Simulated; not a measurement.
Input file:

```
crystal:
  periodic: [false, false, false]
  atoms:
    - { symbol: W, position_ang: [0.0, 0.0, 0.0] }
    - { symbol: H, position_ang: [0.0, 0.0, 1.72] }
    - { symbol: F, position_ang: [1.85, 0.0, 0.0] }
    - { symbol: H, position_ang: [0.0, 1.72, 0.0] }
    - { symbol: F, position_ang: [-1.85, 0.0, 0.0] }
    - { symbol: H, position_ang: [0.0, -1.72, 0.0] }
    - { symbol: F, position_ang: [0.0, 0.0, -1.85] }
basis:
  gaussian: { orbitals: def2-SVP }
hamiltonian:
  xc: pbe0
  dispersion: d4
relax:
  f_tol: 0.02
  max_steps: 40
output:
  orbitals: {}
```

Launched as:

```sh
dft run input.yaml --threads 2 --pin off --max-ram 3072MiB --backend cpu --events-out ev --progress --plain --runs-dir out
```

The fields are those of the run's last geometry, not of the input's.

Core potentials replace the inner electrons of W.

These are results of RKS PBE0-D4/def2-SVP, not measurements.

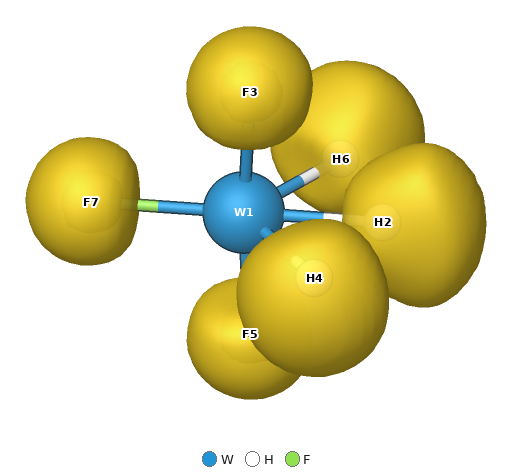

F₃H₃W. Isosurface of the electron localisation function at 0.75 (yellow), seen at a tilt. Core shells and regions of very low density are left out.

> Describe the localisation domains.

The ELF exceeds this value in three regions around hydrogen nuclei and three regions wrapped around F (the valence shell of each).

Values along some short contacts:
W–F (1.83 Å): the ELF peaks at about 0.85 in the valence shell of F, 0.5 Å from its nucleus, and drops to about 0.30 between the two atoms. W–H (1.67 Å): the ELF climbs to about 1 towards the hydrogen.

Run time: the PBE0-D4/def2-SVP relaxation behind this (7 atoms in its input) took 23 s (wall time) on 2 threads of Arm Neoverse V2, with a peak memory of 0.17 GiB. The host was shared with other jobs. The program was a development build.
